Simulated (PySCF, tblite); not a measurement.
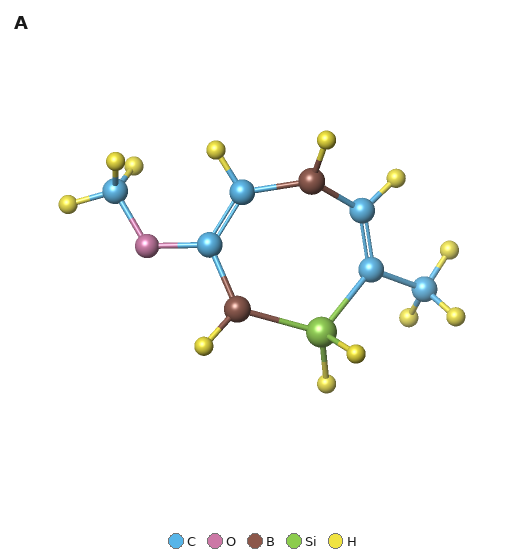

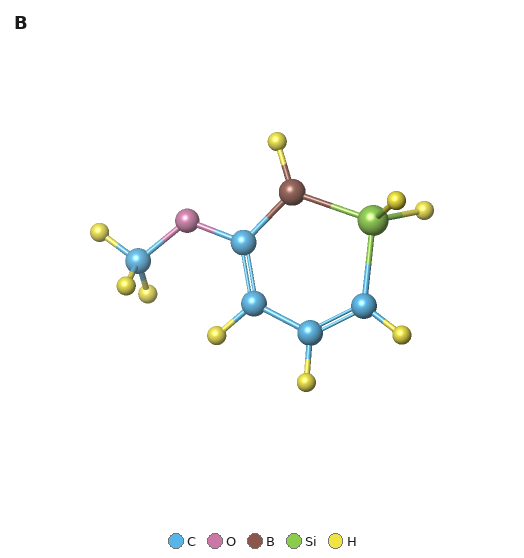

Two related species, optimised with GFN2-xTB; properties computed with PySCF 2.14.0. Both: charge 0, singlet.

What are A and B?

A is C6H12B2OSi (COC1=CBC=C(C)[SiH2]B1), B is C5H9BOSi (COC1=CC=C[SiH2]B1).

Compare them. With PBE0/pcSseg-1: dipole moment (D), HOMO–LUMO gap (eV), HOMO energy (Kohn–Sham orbital) (eV), shielding of Si (ppm), Hirshfeld charge of Si (e), IAO charge of Si (e). With GFN2-xTB: mean Si–B length (Å), mean Si–C length (Å), mean Si–H length (Å).

```
                            quantity      A      B
                   dipole moment (D)   1.76   2.22
                  HOMO–LUMO gap (eV)   4.28   3.59
HOMO energy (Kohn–Sham orbital) (eV)  −6.98  −6.36
               shielding of Si (ppm)  429.0  442.7
          Hirshfeld charge of Si (e)   0.25   0.25
                IAO charge of Si (e)   0.57   0.59
                mean Si–B length (Å)  1.950  1.946
                mean Si–C length (Å)  1.893  1.883
                mean Si–H length (Å)  1.484  1.478
```

Each is one conformer, and GFN2-xTB frequency runs at these geometries show minima.

The geometry is semi-empirical. Around B, Si such bond lengths and angles can be off by a tenth of an ångström or more and by several degrees, and values that hang on the shape move with them.

Wall times with 17 to 22 atoms in the input: PBE0/pcSseg-1 NMR shielding in PySCF (2 runs), 27 to 54 s each. They ran on one thread of Arm Neoverse V2. The times give a sense of scale. The hosts were shared, so the times are rough.
